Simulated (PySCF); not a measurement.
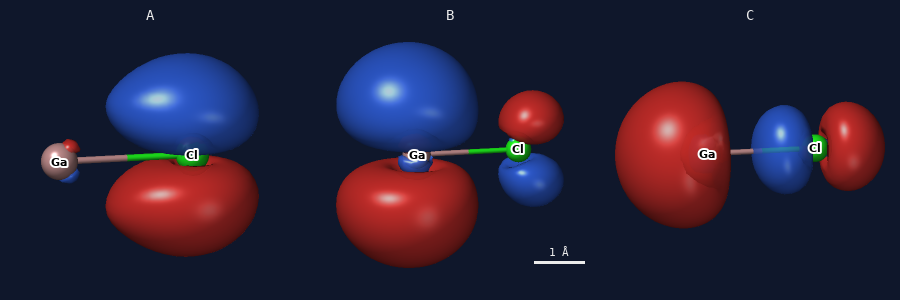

The picture shows: GaCl (charge +1, doublet). Three frontier α-spin orbitals, each drawn at the value that holds 80 % of its norm (red and blue are the two phases), in no order; of a degenerate pair one member is drawn.

These are results of PySCF 2.14.0, PBE0/def2-TZVPPD, non-relativistic Hamiltonian with scalar-relativistic core potentials where named, at a bond length of 2.101 Å, not measurements.

Label each orbital by symmetry, say whether it is occupied, and order them by energy.

Answer. Orbital A: π, occupied in this spin, −15.92 eV; mainly on Cl (95 %).
Orbital C: σ, occupied in this spin, −15.31 eV; shared between the atoms (Ga 70 %, Cl 30 %).
Orbital B: π, empty in this spin, −8.30 eV; mainly on Ga (95 %).
